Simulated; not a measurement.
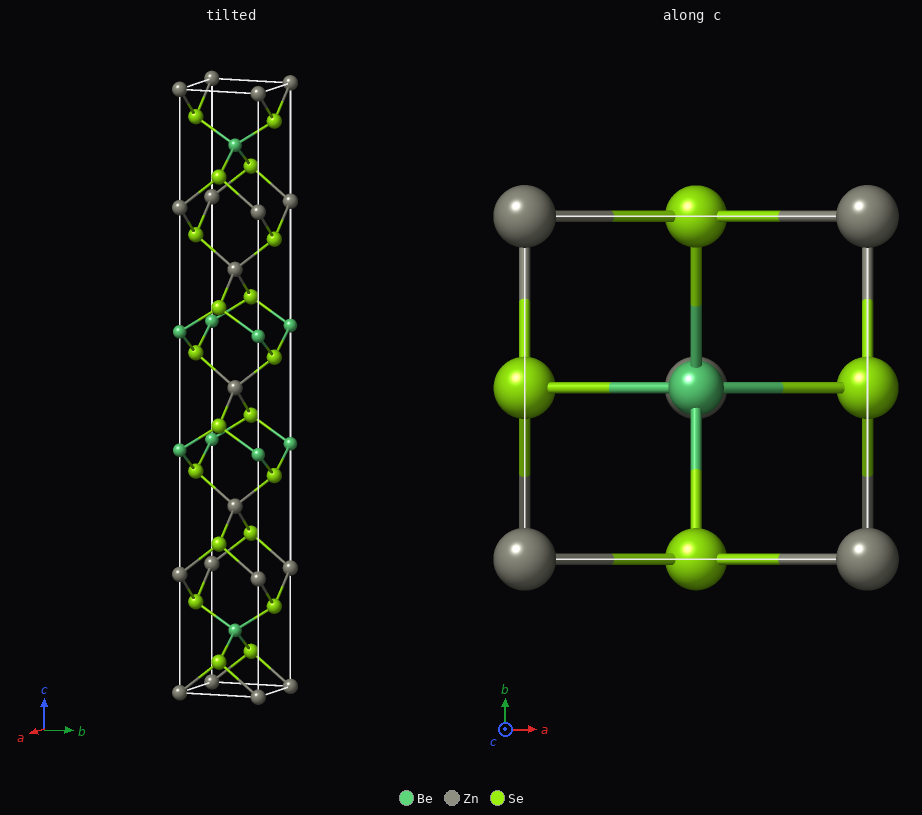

Ball-and-stick drawing of the structure, looking slightly off an axis and along the c axis. Lines trace the edges of the conventional unit cell. Cell: a = 3.88 Å, b = 3.88 Å, c = 27.85 Å, α = 90.00°, β = 90.00°, γ = 90.00°.

Source of the structure: a structure type filled with these elements by a generator (whether the compound takes this form wasn't checked). Earlier steps of the study, as a rule a relaxation of our own, may have changed the cell and positions, so they can lie some per cent off the listed ones. A calculation with the program used it as input.

In words:

The structure is one of Be₂Zn₃Se₅. Its lattice is body-centred tetragonal, its space group I-4m2 (No. 119). The cell comprises 2 formula units: 4 Be, 6 Zn, 10 Se. Each Be atom has four Se in a distorted tetrahedral arrangement at about 2.3 Å around it. Each Zn has four Se in a tetrahedral arrangement at about 2.5 Å. Se takes three kinds of site: 4f with two Be and two Zn in a distorted tetrahedral arrangement (about 2.3 Å to Be, 2.5 Å to Zn); 4f with two Be and two Zn in a distorted tetrahedral arrangement (about 2.3 Å to Be, 2.5 Å to Zn); 2c with four Zn in a tetrahedral arrangement at about 2.5 Å. The bonds build a three-dimensional framework.

Calculation details: DFT PBE, scalar-relativistic, plane waves, PAW; a 420 eV plane-wave basis, k-points about 0.23 Å⁻¹ apart, Gaussian smearing of 0.02 eV, no spin polarisation.

Predict the gap.

A semiconductor at this level, with a gap of 1.98 eV, direct.

State the Bader charges by element.

Be +1.57 e; Zn +0.74 e; Se -1.15 to -0.75 e.

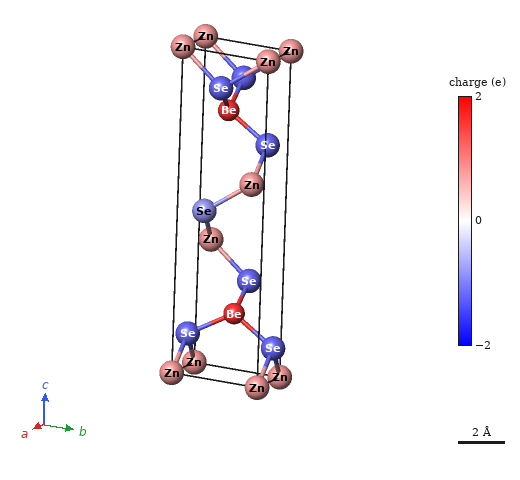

The atoms coloured by those charges. The run's cell of 10 atoms is drawn in a reduced setting, so axes and origin can differ from the first picture.

Do the forces and the stress vanish for this geometry?

Yes. All forces vanish to within 0.01 eV/Å. The pressure is 0.0 GPa, close to zero.

Timing: the PBE single point behind this (10 atoms in its input) took 2.1 min of wall time on 4 threads of Intel Xeon 6975P-C (Granite Rapids), with a peak memory of 3.1 GiB. The command was `dft run input.yaml --threads 4 --pin off --max-ram 8192MiB --backend cpu --events-out ev --progress --plain --runs-dir out`. The host was shared, so the time is rough. The program was a development build.
